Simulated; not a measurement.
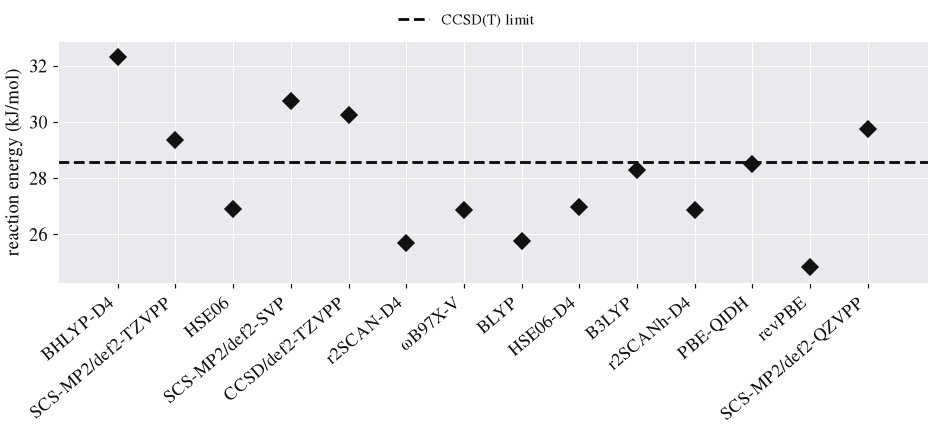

Electronic reaction energy of AlSi₂H₇O₂ (O[SiH]([SiH3])[O][AlH2]) + C₂H₆O₂ (CC(O)O) → C₂H₇AlO₂ (CC(O)[O][AlH2]) + Si₂H₆O₂ (O[SiH](O)[SiH3]) (SMILES in brackets) at several levels (functionals in def2-TZVPP unless a basis is named), isolated molecules at PBE0-D4 triple-zeta geometries, minima by their frequencies, no zero-point or thermal terms. The line is frozen-core CCSD(T) at the basis limit (MP2 extrapolated from triple and quadruple zeta, plus CCSD(T) less MP2 in a smaller set). PBE-QIDH holds a correlation term that converges slowly with the basis, so part of the distance to the limit is basis error. No dispersion term is added to HSE06, BLYP, B3LYP, PBE-QIDH and revPBE. The distance of SCS-MP2/def2-TZVPP, SCS-MP2/def2-SVP, CCSD/def2-TZVPP and SCS-MP2/def2-QZVPP to the limit includes basis error.

### What range do the values span, the line included?

From 24.8 kJ/mol (revPBE) to 32.3 kJ/mol (BHLYP-D4).

### What do zero-point energy and temperature add?

Zero-point change −1.3 kJ/mol; at 298.15 K and 1 bar the CCSD(T) limit plus thermal terms gives an enthalpy of reaction of 26.4 and a free energy of 32.1 kJ/mol (harmonic PBE0-D4 modes, ideal gas).

Known limits of this run: one conformer of each flexible molecule.
